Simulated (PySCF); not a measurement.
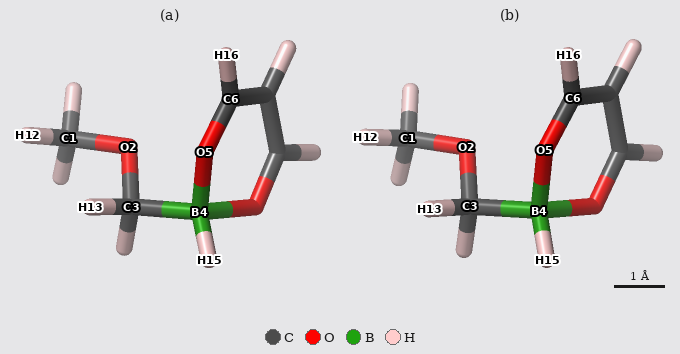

The structure of C$_{5}$H$_{9}$BO$_{3}$ before (left) and after (right) a relaxation, at one scale.

Style: stick. Shown at a tilt.

The start comes from GFN2-xTB. Its atoms were then displaced at random by about 0.01 Å.

These are results of PySCF, PBE0-D3(BJ)/def2-SVP geometry optimisation, gas phase, not measurements. 

Describe what moved and what it gained.

An H atom moves most after the best rigid fit: 0.12 Å. By element the largest moves are H 0.12 Å, C 0.07 Å, O 0.05 Å, B 0.04 Å. Near-neighbour distances that change, for instance: C–H 1.066 → 1.110 Å, C–O 1.234 → 1.269 Å, C–O 1.421 → 1.388 Å, B–H 1.188 → 1.215 Å. Bond angles that change, for instance: O–C–H 105.3° → 108.4°, O–C–H 107.7° → 110.6°, H–C–H 110.2° → 107.4°. The energy falls by 0.149 eV in 5 geometry steps. Cost: 3.2 min on 1 thread of Intel(R) Xeon(R) Processor @ 2.50GHz, with other jobs on the host.
